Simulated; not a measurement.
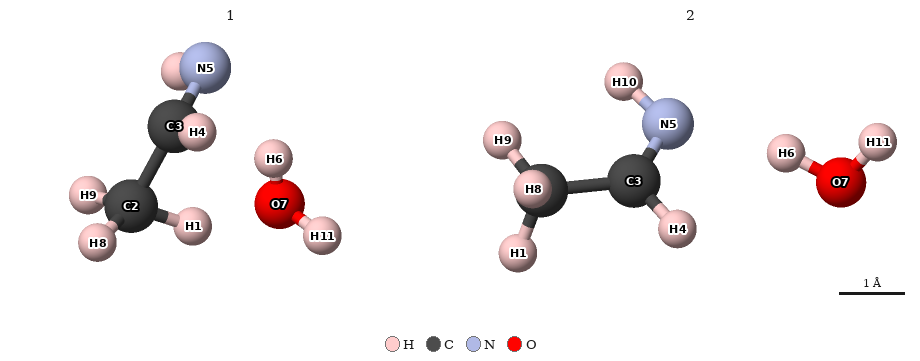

Two geometries of C₂H₇NO (started from a transition state, displaced along its imaginary mode), drawn at one scale. One is the start of a relaxation, the other its converged end. A ball-and-stick model, seen at a tilt.

Level of theory: RKS PBE0-D4/def2-TZVP. Settings: force threshold 0.005 eV/Å; at most 200 steps.

> Which of the two is the end point?

Structure 2 is the relaxed one. After 32 accepted moves (36 points after the start) the energy has fallen by 2.731 eV. Largest force component: 18 eV/Å at the start, 0.004 eV/Å at the end. The line search rejected the trial steps at points 5, 10, 12, 23 of the run, counted from 0. The largest move after the best rigid fit is that of H1, 2.17 Å. Largest moves by element: H 2.17 Å, O 1.64 Å, N 1.05 Å, C 1.01 Å. Near-neighbour distances that change, for instance: H6–O7 0.779 → 0.975 Å, N5–H10 1.047 → 1.020 Å, C3–N5 1.240 → 1.264 Å, C2–H8 1.111 → 1.094 Å. Bond angles that change, for instance: H1–C2–C3 88.4° → 110.0°, H1–C2–H8 123.3° → 106.6°, H6–O7–H11 110.0° → 105.0°. The run took about 4 core-minutes on a shared host.
